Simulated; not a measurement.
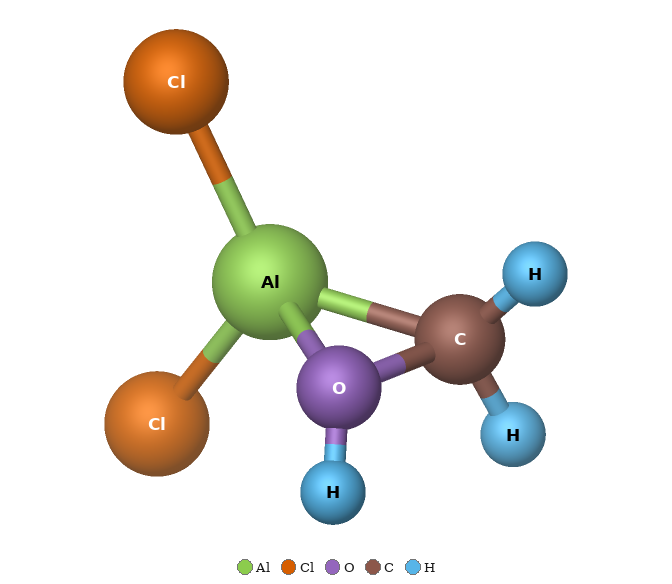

The geometry was computed by an optimisation with PBE0-D4/def2-TZVP. Properties computed with RKS B3LYP-D4/def2-TZVPP.

Computed properties:

The species is CH3AlCl2O.
- dispersion correction: −32.0 kJ/mol

Cost: the B3LYP-D4/def2-TZVPP run behind this (8 atoms in its input) took 2.9 s on 4 threads of Arm Neoverse V1. The host was shared with other jobs. The program was a development build.
